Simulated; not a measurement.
# AlNH3Cl: molecular dynamics (part 1 of 5)

- system: AlNH3Cl
- method: RKS r2SCAN-D4/6-31G*

It belongs to a series of runs on one base structure; here: dynamics from the start. Figures and captions count atoms from 1; the log counts them from 0 in places.

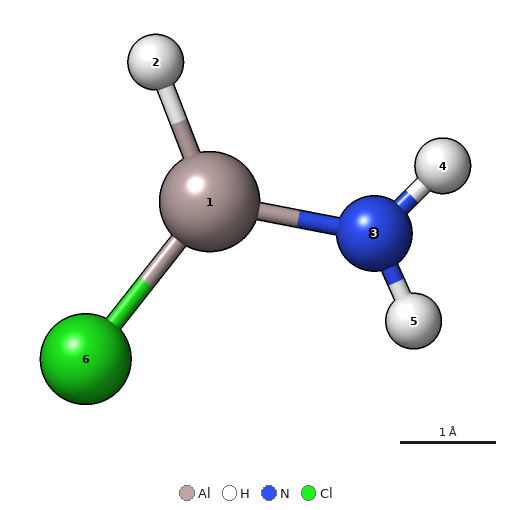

Fig. 1: The input geometry (ball-and-stick view, seen on its broad side; atoms are numbered from 1 in the order of the input). Sticks mark near contacts.

Input file:
```yaml
crystal:
  periodic: [false, false, false]
  atoms:
    - { symbol: Al, position_ang: [0.040743, -0.045521, -0.023911] }
    - { symbol: H, position_ang: [-0.023183, -0.504154, 1.482695] }
    - { symbol: "N", position_ang: [1.556659, -0.00992, -0.932174] }
    - { symbol: H, position_ang: [2.456848, -0.274717, -0.551279] }
    - { symbol: H, position_ang: [1.649452, 0.275172, -1.899198] }
    - { symbol: Cl, position_ang: [-1.705618, 0.559141, -1.041132] }
basis:
  gaussian: { orbitals: "6-31G*" }
hamiltonian:
  xc: r2scan
  dispersion: d4
md:
  timestep: 0.5
  n_steps: 150
  ensemble: nvt_langevin
  temperature: 1500.0
  initial_velocities: maxwell_boltzmann
  seed: 558145
  friction: 0.02
```

Run on 1 thread of Arm Neoverse V2, 24 GiB of memory available, shared host.

Command:
```bash
dft run input.yaml --threads 1 --pin off --max-ram 2048MiB --backend cpu --events-out ev --progress --plain --runs-dir out
```

Output:
```
Engine: dft, aarch64-unknown-linux-gnu
Functional definition: r2SCAN
  parameter k0 = 0.174
  parameter k1 = 0.065
  parameter a1 = 4.9479
  exchange = r2scan_x(k0 = k0, k1 = k1, a1 = a1)
  correlation = r2scan_c
747 factors; their error is unknown
mean field evaluation 1: about -20650.5269 eV, gradient 6.0e1 eV
mean field evaluation 2: about -20620.2561 eV, gradient 1.1e2 eV
mean field evaluation 4: about -20657.7426 eV, gradient 5.8e0 eV
mean field evaluation 8: about -20657.8115 eV, gradient 1.4e-1 eV
mean field -20657.81155048 eV, -759.1605721126 hartree, gradient 2.4e-5 eV, S^2 0.000000; 0 other end points of the search recorded, 0 dependent functions left out
the calculation of the forces begins
reference -20657.81156204 eV, -759.1605725375 hartree; 20, 20 occupied and 39, 39 virtual orbitals, 747 factors
md step     0: t =     0.00 fs  T =  1250.0 K  F+E_penalty+E_count = -20657.83417208 eV  E_kin = 0.969450 eV  (25 SCF iters)
these checks for a lower state are left out or cut short: starts, cluster_reference, orbital_swaps, neighbouring_geometries, increment
747 factors; their error is unknown
mean field evaluation 16: about -20657.8205 eV, gradient 1.3e0 eV
mean field -20657.80440431 eV, -759.1603094956 hartree, gradient 1.0e-5 eV, S^2 0.000000; 0 other end points of the search recorded, 0 dependent functions left out
the calculation of the forces begins
reference -20657.80441588 eV, -759.1603099209 hartree; 20, 20 occupied and 39, 39 virtual orbitals, 747 factors
md step     1: t =     0.50 fs  T =  1225.6 K  F+E_penalty+E_count = -20657.82704086 eV  E_kin = 0.950552 eV  (28 SCF iters, 3 dispersion substeps)
[... from here on the SCF iterations and repeated set-up lines of each step are left out, up to the last step ...]
md step     2: t =     1.00 fs  T =  1186.2 K  F+E_penalty+E_count = -20657.80670819 eV  E_kin = 0.919946 eV  (28 SCF iters, 3 dispersion substeps)
md step     3: t =     1.50 fs  T =  1118.9 K  F+E_penalty+E_count = -20657.77620791 eV  E_kin = 0.867785 eV  (28 SCF iters, 3 dispersion substeps)
md step     4: t =     2.00 fs  T =  1102.4 K  F+E_penalty+E_count = -20657.74684124 eV  E_kin = 0.854950 eV  (28 SCF iters, 3 dispersion substeps)
md step     5: t =     2.50 fs  T =  1093.3 K  F+E_penalty+E_count = -20657.72690459 eV  E_kin = 0.847924 eV  (28 SCF iters, 3 dispersion substeps)
md step     6: t =     3.00 fs  T =  1153.2 K  F+E_penalty+E_count = -20657.71327549 eV  E_kin = 0.894396 eV  (28 SCF iters, 3 dispersion substeps)
md step     7: t =     3.50 fs  T =  1109.0 K  F+E_penalty+E_count = -20657.70182951 eV  E_kin = 0.860068 eV  (28 SCF iters, 3 dispersion substeps)
md step     8: t =     4.00 fs  T =   969.3 K  F+E_penalty+E_count = -20657.68065290 eV  E_kin = 0.751730 eV  (28 SCF iters, 3 dispersion substeps)
md step     9: t =     4.50 fs  T =   848.4 K  F+E_penalty+E_count = -20657.65355566 eV  E_kin = 0.658003 eV  (29 SCF iters, 3 dispersion substeps)
md step    10: t =     5.00 fs  T =   857.6 K  F+E_penalty+E_count = -20657.62287377 eV  E_kin = 0.665091 eV  (28 SCF iters, 3 dispersion substeps)
md step    11: t =     5.50 fs  T =   808.4 K  F+E_penalty+E_count = -20657.58508339 eV  E_kin = 0.626948 eV  (28 SCF iters, 3 dispersion substeps)
md step    12: t =     6.00 fs  T =   778.6 K  F+E_penalty+E_count = -20657.54626762 eV  E_kin = 0.603885 eV  (28 SCF iters, 3 dispersion substeps)
md step    13: t =     6.50 fs  T =   761.7 K  F+E_penalty+E_count = -20657.50993475 eV  E_kin = 0.590772 eV  (28 SCF iters, 3 dispersion substeps)
md step    14: t =     7.00 fs  T =   659.0 K  F+E_penalty+E_count = -20657.47436100 eV  E_kin = 0.511058 eV  (28 SCF iters, 3 dispersion substeps)
md step    15: t =     7.50 fs  T =   607.7 K  F+E_penalty+E_count = -20657.44923626 eV  E_kin = 0.471280 eV  (28 SCF iters, 3 dispersion substeps)
md step    16: t =     8.00 fs  T =   652.9 K  F+E_penalty+E_count = -20657.44465062 eV  E_kin = 0.506397 eV  (28 SCF iters, 3 dispersion substeps)
md step    17: t =     8.50 fs  T =   598.5 K  F+E_penalty+E_count = -20657.45089527 eV  E_kin = 0.464191 eV  (27 SCF iters, 3 dispersion substeps)
md step    18: t =     9.00 fs  T =   550.6 K  F+E_penalty+E_count = -20657.46184747 eV  E_kin = 0.426993 eV  (29 SCF iters, 3 dispersion substeps)
md step    19: t =     9.50 fs  T =   573.1 K  F+E_penalty+E_count = -20657.47126603 eV  E_kin = 0.444444 eV  (28 SCF iters, 3 dispersion substeps)
md step    20: t =    10.00 fs  T =   470.1 K  F+E_penalty+E_count = -20657.47480719 eV  E_kin = 0.364561 eV  (28 SCF iters, 3 dispersion substeps)
md step    21: t =    10.50 fs  T =   513.7 K  F+E_penalty+E_count = -20657.46711552 eV  E_kin = 0.398407 eV  (27 SCF iters, 3 dispersion substeps)
md step    22: t =    11.00 fs  T =   553.5 K  F+E_penalty+E_count = -20657.44149792 eV  E_kin = 0.429263 eV  (28 SCF iters, 3 dispersion substeps)
md step    23: t =    11.50 fs  T =   579.3 K  F+E_penalty+E_count = -20657.40077212 eV  E_kin = 0.449306 eV  (29 SCF iters, 3 dispersion substeps)
md step    24: t =    12.00 fs  T =   528.3 K  F+E_penalty+E_count = -20657.35593556 eV  E_kin = 0.409696 eV  (29 SCF iters, 3 dispersion substeps)
md step    25: t =    12.50 fs  T =   394.8 K  F+E_penalty+E_count = -20657.32537690 eV  E_kin = 0.306228 eV  (29 SCF iters, 3 dispersion substeps)
md step    26: t =    13.00 fs  T =   352.0 K  F+E_penalty+E_count = -20657.30785522 eV  E_kin = 0.272979 eV  (29 SCF iters, 3 dispersion substeps)
md step    27: t =    13.50 fs  T =   394.1 K  F+E_penalty+E_count = -20657.30144911 eV  E_kin = 0.305622 eV  (29 SCF iters, 3 dispersion substeps)
md step    28: t =    14.00 fs  T =   476.5 K  F+E_penalty+E_count = -20657.29440048 eV  E_kin = 0.369552 eV  (29 SCF iters, 3 dispersion substeps)
md step    29: t =    14.50 fs  T =   495.3 K  F+E_penalty+E_count = -20657.27024537 eV  E_kin = 0.384110 eV  (30 SCF iters, 3 dispersion substeps)
md step    30: t =    15.00 fs  T =   490.0 K  F+E_penalty+E_count = -20657.22772910 eV  E_kin = 0.380014 eV  (29 SCF iters, 3 dispersion substeps)
md step    31: t =    15.50 fs  T =   422.7 K  F+E_penalty+E_count = -20657.17001985 eV  E_kin = 0.327868 eV  (28 SCF iters, 3 dispersion substeps)
md step    32: t =    16.00 fs  T =   315.8 K  F+E_penalty+E_count = -20657.11133655 eV  E_kin = 0.244951 eV  (29 SCF iters, 3 dispersion substeps)
md step    33: t =    16.50 fs  T =   306.0 K  F+E_penalty+E_count = -20657.06345937 eV  E_kin = 0.237283 eV  (29 SCF iters, 3 dispersion substeps)
md step    34: t =    17.00 fs  T =   317.5 K  F+E_penalty+E_count = -20657.03989228 eV  E_kin = 0.246256 eV  (29 SCF iters, 3 dispersion substeps)
md step    35: t =    17.50 fs  T =   373.0 K  F+E_penalty+E_count = -20657.04445383 eV  E_kin = 0.289298 eV  (30 SCF iters, 3 dispersion substeps)
md step    36: t =    18.00 fs  T =   361.5 K  F+E_penalty+E_count = -20657.06323434 eV  E_kin = 0.280369 eV  (27 SCF iters, 3 dispersion substeps)
md step    37: t =    18.50 fs  T =   376.1 K  F+E_penalty+E_count = -20657.09536091 eV  E_kin = 0.291701 eV  (29 SCF iters, 3 dispersion substeps)
md step    38: t =    19.00 fs  T =   460.7 K  F+E_penalty+E_count = -20657.13347417 eV  E_kin = 0.357283 eV  (30 SCF iters, 3 dispersion substeps)
md step    39: t =    19.50 fs  T =   411.2 K  F+E_penalty+E_count = -20657.15924148 eV  E_kin = 0.318920 eV  (29 SCF iters, 3 dispersion substeps)
md step    40: t =    20.00 fs  T =   480.8 K  F+E_penalty+E_count = -20657.16427666 eV  E_kin = 0.372922 eV  (29 SCF iters, 3 dispersion substeps)
md step    41: t =    20.50 fs  T =   430.9 K  F+E_penalty+E_count = -20657.15294698 eV  E_kin = 0.334185 eV  (30 SCF iters, 3 dispersion substeps)
md step    42: t =    21.00 fs  T =   333.7 K  F+E_penalty+E_count = -20657.14567945 eV  E_kin = 0.258799 eV  (30 SCF iters, 3 dispersion substeps)
md step    43: t =    21.50 fs  T =   416.2 K  F+E_penalty+E_count = -20657.15907102 eV  E_kin = 0.322810 eV  (30 SCF iters, 3 dispersion substeps)
md step    44: t =    22.00 fs  T =   504.7 K  F+E_penalty+E_count = -20657.20312070 eV  E_kin = 0.391412 eV  (30 SCF iters, 3 dispersion substeps)
md step    45: t =    22.50 fs  T =   572.4 K  F+E_penalty+E_count = -20657.26045055 eV  E_kin = 0.443946 eV  (30 SCF iters, 3 dispersion substeps)
md step    46: t =    23.00 fs  T =   740.6 K  F+E_penalty+E_count = -20657.30765269 eV  E_kin = 0.574362 eV  (30 SCF iters, 3 dispersion substeps)
md step    47: t =    23.50 fs  T =   729.9 K  F+E_penalty+E_count = -20657.33022853 eV  E_kin = 0.566096 eV  (29 SCF iters, 3 dispersion substeps)
md step    48: t =    24.00 fs  T =   730.5 K  F+E_penalty+E_count = -20657.32340386 eV  E_kin = 0.566532 eV  (28 SCF iters, 3 dispersion substeps)
md step    49: t =    24.50 fs  T =   616.5 K  F+E_penalty+E_count = -20657.29109154 eV  E_kin = 0.478129 eV  (29 SCF iters, 3 dispersion substeps)
md step    50: t =    25.00 fs  T =   619.9 K  F+E_penalty+E_count = -20657.24740001 eV  E_kin = 0.480765 eV  (30 SCF iters, 3 dispersion substeps)
md step    51: t =    25.50 fs  T =   753.3 K  F+E_penalty+E_count = -20657.20167078 eV  E_kin = 0.584230 eV  (29 SCF iters, 3 dispersion substeps)
md step    52: t =    26.00 fs  T =   701.0 K  F+E_penalty+E_count = -20657.17137476 eV  E_kin = 0.543660 eV  (29 SCF iters, 3 dispersion substeps)
md step    53: t =    26.50 fs  T =   632.2 K  F+E_penalty+E_count = -20657.17254846 eV  E_kin = 0.490277 eV  (30 SCF iters, 3 dispersion substeps)
md step    54: t =    27.00 fs  T =   692.2 K  F+E_penalty+E_count = -20657.19929600 eV  E_kin = 0.536861 eV  (30 SCF iters, 3 dispersion substeps)
md step    55: t =    27.50 fs  T =   758.0 K  F+E_penalty+E_count = -20657.23842888 eV  E_kin = 0.587842 eV  (26 SCF iters, 3 dispersion substeps)
md step    56: t =    28.00 fs  T =   822.1 K  F+E_penalty+E_count = -20657.27765017 eV  E_kin = 0.637580 eV  (30 SCF iters, 3 dispersion substeps)
md step    57: t =    28.50 fs  T =   977.5 K  F+E_penalty+E_count = -20657.31032115 eV  E_kin = 0.758142 eV  (29 SCF iters, 3 dispersion substeps)
md step    58: t =    29.00 fs  T =  1012.1 K  F+E_penalty+E_count = -20657.33058531 eV  E_kin = 0.784944 eV  (29 SCF iters, 3 dispersion substeps)
md step    59: t =    29.50 fs  T =   914.0 K  F+E_penalty+E_count = -20657.32064717 eV  E_kin = 0.708847 eV  (28 SCF iters, 3 dispersion substeps)
md step    60: t =    30.00 fs  T =   772.7 K  F+E_penalty+E_count = -20657.27823450 eV  E_kin = 0.599309 eV  (27 SCF iters, 3 dispersion substeps)
md step    61: t =    30.50 fs  T =   678.5 K  F+E_penalty+E_count = -20657.23203409 eV  E_kin = 0.526233 eV  (27 SCF iters, 3 dispersion substeps)
md step    62: t =    31.00 fs  T =   625.7 K  F+E_penalty+E_count = -20657.22058247 eV  E_kin = 0.485298 eV  (28 SCF iters, 3 dispersion substeps)
md step    63: t =    31.50 fs  T =   725.1 K  F+E_penalty+E_count = -20657.26652640 eV  E_kin = 0.562362 eV  (28 SCF iters, 3 dispersion substeps)
md step    64: t =    32.00 fs  T =   711.5 K  F+E_penalty+E_count = -20657.34570513 eV  E_kin = 0.551833 eV  (28 SCF iters, 3 dispersion substeps)
md step    65: t =    32.50 fs  T =   887.5 K  F+E_penalty+E_count = -20657.42104758 eV  E_kin = 0.688276 eV  (29 SCF iters, 3 dispersion substeps)
md step    66: t =    33.00 fs  T =   954.9 K  F+E_penalty+E_count = -20657.46867204 eV  E_kin = 0.740569 eV  (29 SCF iters, 3 dispersion substeps)
md step    67: t =    33.50 fs  T =   871.4 K  F+E_penalty+E_count = -20657.47117915 eV  E_kin = 0.675816 eV  (28 SCF iters, 3 dispersion substeps)
md step    68: t =    34.00 fs  T =   834.3 K  F+E_penalty+E_count = -20657.43842254 eV  E_kin = 0.647044 eV  (28 SCF iters, 3 dispersion substeps)
md step    69: t =    34.50 fs  T =   815.2 K  F+E_penalty+E_count = -20657.38818043 eV  E_kin = 0.632216 eV  (28 SCF iters, 3 dispersion substeps)
md step    70: t =    35.00 fs  T =   781.9 K  F+E_penalty+E_count = -20657.33173658 eV  E_kin = 0.606447 eV  (28 SCF iters, 3 dispersion substeps)
md step    71: t =    35.50 fs  T =   786.8 K  F+E_penalty+E_count = -20657.28328432 eV  E_kin = 0.610176 eV  (28 SCF iters, 3 dispersion substeps)
md step    72: t =    36.00 fs  T =   855.4 K  F+E_penalty+E_count = -20657.26173484 eV  E_kin = 0.663376 eV  (28 SCF iters, 3 dispersion substeps)
md step    73: t =    36.50 fs  T =   834.1 K  F+E_penalty+E_count = -20657.27631573 eV  E_kin = 0.646867 eV  (28 SCF iters, 3 dispersion substeps)
md step    74: t =    37.00 fs  T =   910.2 K  F+E_penalty+E_count = -20657.31780037 eV  E_kin = 0.705897 eV  (27 SCF iters, 3 dispersion substeps)
md step    75: t =    37.50 fs  T =  1092.7 K  F+E_penalty+E_count = -20657.37526361 eV  E_kin = 0.847452 eV  (28 SCF iters, 3 dispersion substeps)
md step    76: t =    38.00 fs  T =  1148.1 K  F+E_penalty+E_count = -20657.43283615 eV  E_kin = 0.890455 eV  (28 SCF iters, 3 dispersion substeps)
md step    77: t =    38.50 fs  T =  1228.9 K  F+E_penalty+E_count = -20657.47328940 eV  E_kin = 0.953049 eV  (28 SCF iters, 3 dispersion substeps)
md step    78: t =    39.00 fs  T =  1280.0 K  F+E_penalty+E_count = -20657.46905181 eV  E_kin = 0.992699 eV  (27 SCF iters, 3 dispersion substeps)
md step    79: t =    39.50 fs  T =  1182.7 K  F+E_penalty+E_count = -20657.40560675 eV  E_kin = 0.917229 eV  (28 SCF iters, 3 dispersion substeps)
md step    80: t =    40.00 fs  T =  1176.2 K  F+E_penalty+E_count = -20657.30778660 eV  E_kin = 0.912192 eV  (28 SCF iters, 3 dispersion substeps)
md step    81: t =    40.50 fs  T =  1104.8 K  F+E_penalty+E_count = -20657.23521301 eV  E_kin = 0.856829 eV  (28 SCF iters, 3 dispersion substeps)
md step    82: t =    41.00 fs  T =  1075.9 K  F+E_penalty+E_count = -20657.23895810 eV  E_kin = 0.834404 eV  (29 SCF iters, 3 dispersion substeps)
md step    83: t =    41.50 fs  T =  1087.1 K  F+E_penalty+E_count = -20657.30478920 eV  E_kin = 0.843113 eV  (29 SCF iters, 3 dispersion substeps)
md step    84: t =    42.00 fs  T =   992.7 K  F+E_penalty+E_count = -20657.38848783 eV  E_kin = 0.769913 eV  (28 SCF iters, 3 dispersion substeps)
md step    85: t =    42.50 fs  T =  1086.4 K  F+E_penalty+E_count = -20657.44837962 eV  E_kin = 0.842588 eV  (29 SCF iters, 3 dispersion substeps)
md step    86: t =    43.00 fs  T =  1133.2 K  F+E_penalty+E_count = -20657.46286150 eV  E_kin = 0.878855 eV  (30 SCF iters, 3 dispersion substeps)
md step    87: t =    43.50 fs  T =  1120.8 K  F+E_penalty+E_count = -20657.43083819 eV  E_kin = 0.869282 eV  (29 SCF iters, 3 dispersion substeps)
md step    88: t =    44.00 fs  T =   999.4 K  F+E_penalty+E_count = -20657.37369600 eV  E_kin = 0.775059 eV  (29 SCF iters, 3 dispersion substeps)
md step    89: t =    44.50 fs  T =   853.3 K  F+E_penalty+E_count = -20657.31946592 eV  E_kin = 0.661765 eV  (30 SCF iters, 3 dispersion substeps)
md step    90: t =    45.00 fs  T =   909.8 K  F+E_penalty+E_count = -20657.28343119 eV  E_kin = 0.705573 eV  (29 SCF iters, 3 dispersion substeps)
md step    91: t =    45.50 fs  T =   919.4 K  F+E_penalty+E_count = -20657.27690720 eV  E_kin = 0.713042 eV  (29 SCF iters, 3 dispersion substeps)
md step    92: t =    46.00 fs  T =   912.8 K  F+E_penalty+E_count = -20657.30680442 eV  E_kin = 0.707920 eV  (29 SCF iters, 3 dispersion substeps)
md step    93: t =    46.50 fs  T =  1117.7 K  F+E_penalty+E_count = -20657.37400993 eV  E_kin = 0.866812 eV  (26 SCF iters, 3 dispersion substeps)
md step    94: t =    47.00 fs  T =  1373.3 K  F+E_penalty+E_count = -20657.46047543 eV  E_kin = 1.065111 eV  (29 SCF iters, 3 dispersion substeps)
md step    95: t =    47.50 fs  T =  1524.4 K  F+E_penalty+E_count = -20657.54898382 eV  E_kin = 1.182291 eV  (29 SCF iters, 3 dispersion substeps)
md step    96: t =    48.00 fs  T =  1736.9 K  F+E_penalty+E_count = -20657.61948623 eV  E_kin = 1.347036 eV  (28 SCF iters, 3 dispersion substeps)
md step    97: t =    48.50 fs  T =  1885.7 K  F+E_penalty+E_count = -20657.63961574 eV  E_kin = 1.462491 eV  (28 SCF iters, 3 dispersion substeps)
md step    98: t =    49.00 fs  T =  1544.6 K  F+E_penalty+E_count = -20657.58845362 eV  E_kin = 1.197916 eV  (28 SCF iters, 3 dispersion substeps)
md step    99: t =    49.50 fs  T =  1461.8 K  F+E_penalty+E_count = -20657.48389445 eV  E_kin = 1.133680 eV  (28 SCF iters, 3 dispersion substeps)
md step   100: t =    50.00 fs  T =  1264.6 K  F+E_penalty+E_count = -20657.38830153 eV  E_kin = 0.980795 eV  (28 SCF iters, 3 dispersion substeps)
md step   101: t =    50.50 fs  T =  1154.1 K  F+E_penalty+E_count = -20657.38269689 eV  E_kin = 0.895035 eV  (28 SCF iters, 3 dispersion substeps)
md step   102: t =    51.00 fs  T =  1114.8 K  F+E_penalty+E_count = -20657.47023633 eV  E_kin = 0.864590 eV  (28 SCF iters, 3 dispersion substeps)
md step   103: t =    51.50 fs  T =  1306.9 K  F+E_penalty+E_count = -20657.58439845 eV  E_kin = 1.013577 eV  (28 SCF iters, 3 dispersion substeps)
md step   104: t =    52.00 fs  T =  1383.5 K  F+E_penalty+E_count = -20657.64486625 eV  E_kin = 1.073014 eV  (28 SCF iters, 3 dispersion substeps)
md step   105: t =    52.50 fs  T =  1368.0 K  F+E_penalty+E_count = -20657.62456435 eV  E_kin = 1.061001 eV  (28 SCF iters, 3 dispersion substeps)
md step   106: t =    53.00 fs  T =  1312.8 K  F+E_penalty+E_count = -20657.54213456 eV  E_kin = 1.018152 eV  (26 SCF iters, 3 dispersion substeps)
md step   107: t =    53.50 fs  T =  1182.7 K  F+E_penalty+E_count = -20657.43484874 eV  E_kin = 0.917228 eV  (27 SCF iters, 3 dispersion substeps)
md step   108: t =    54.00 fs  T =   964.7 K  F+E_penalty+E_count = -20657.34132236 eV  E_kin = 0.748181 eV  (28 SCF iters, 3 dispersion substeps)
md step   109: t =    54.50 fs  T =   781.2 K  F+E_penalty+E_count = -20657.29529921 eV  E_kin = 0.605853 eV  (28 SCF iters, 3 dispersion substeps)
md step   110: t =    55.00 fs  T =   722.6 K  F+E_penalty+E_count = -20657.30564910 eV  E_kin = 0.560458 eV  (28 SCF iters, 3 dispersion substeps)
md step   111: t =    55.50 fs  T =   784.1 K  F+E_penalty+E_count = -20657.34280315 eV  E_kin = 0.608129 eV  (27 SCF iters, 3 dispersion substeps)
md step   112: t =    56.00 fs  T =   786.0 K  F+E_penalty+E_count = -20657.39896461 eV  E_kin = 0.609553 eV  (27 SCF iters, 3 dispersion substeps)
md step   113: t =    56.50 fs  T =   912.4 K  F+E_penalty+E_count = -20657.48291752 eV  E_kin = 0.707648 eV  (28 SCF iters, 3 dispersion substeps)
md step   114: t =    57.00 fs  T =  1028.0 K  F+E_penalty+E_count = -20657.56854556 eV  E_kin = 0.797253 eV  (29 SCF iters, 3 dispersion substeps)
md step   115: t =    57.50 fs  T =  1088.9 K  F+E_penalty+E_count = -20657.60390463 eV  E_kin = 0.844500 eV  (28 SCF iters, 3 dispersion substeps)
md step   116: t =    58.00 fs  T =  1052.5 K  F+E_penalty+E_count = -20657.54672870 eV  E_kin = 0.816293 eV  (28 SCF iters, 3 dispersion substeps)
md step   117: t =    58.50 fs  T =  1011.8 K  F+E_penalty+E_count = -20657.39558137 eV  E_kin = 0.784693 eV  (28 SCF iters, 3 dispersion substeps)
md step   118: t =    59.00 fs  T =   791.3 K  F+E_penalty+E_count = -20657.21371172 eV  E_kin = 0.613713 eV  (28 SCF iters, 3 dispersion substeps)
md step   119: t =    59.50 fs  T =   728.6 K  F+E_penalty+E_count = -20657.11497309 eV  E_kin = 0.565082 eV  (28 SCF iters, 3 dispersion substeps)
md step   120: t =    60.00 fs  T =   790.8 K  F+E_penalty+E_count = -20657.15887973 eV  E_kin = 0.613283 eV  (28 SCF iters, 3 dispersion substeps)
md step   121: t =    60.50 fs  T =   955.9 K  F+E_penalty+E_count = -20657.29851466 eV  E_kin = 0.741321 eV  (28 SCF iters, 3 dispersion substeps)
md step   122: t =    61.00 fs  T =  1166.4 K  F+E_penalty+E_count = -20657.43404546 eV  E_kin = 0.904637 eV  (28 SCF iters, 3 dispersion substeps)
md step   123: t =    61.50 fs  T =  1214.6 K  F+E_penalty+E_count = -20657.48062221 eV  E_kin = 0.942028 eV  (28 SCF iters, 3 dispersion substeps)
md step   124: t =    62.00 fs  T =  1286.1 K  F+E_penalty+E_count = -20657.41950499 eV  E_kin = 0.997442 eV  (28 SCF iters, 3 dispersion substeps)
md step   125: t =    62.50 fs  T =  1119.1 K  F+E_penalty+E_count = -20657.27586963 eV  E_kin = 0.867945 eV  (28 SCF iters, 3 dispersion substeps)
md step   126: t =    63.00 fs  T =   974.8 K  F+E_penalty+E_count = -20657.09699145 eV  E_kin = 0.756043 eV  (29 SCF iters, 3 dispersion substeps)
md step   127: t =    63.50 fs  T =   819.1 K  F+E_penalty+E_count = -20656.93482588 eV  E_kin = 0.635266 eV  (30 SCF iters, 3 dispersion substeps)
md step   128: t =    64.00 fs  T =   762.9 K  F+E_penalty+E_count = -20656.82948510 eV  E_kin = 0.591678 eV  (28 SCF iters, 3 dispersion substeps)
```

Run time: the r2SCAN-D4/6-31G* dynamics run behind this (6 atoms in its input) took 6.8 min of wall time on one thread of Arm Neoverse V2. The machine was shared with other jobs. The program was a development build.
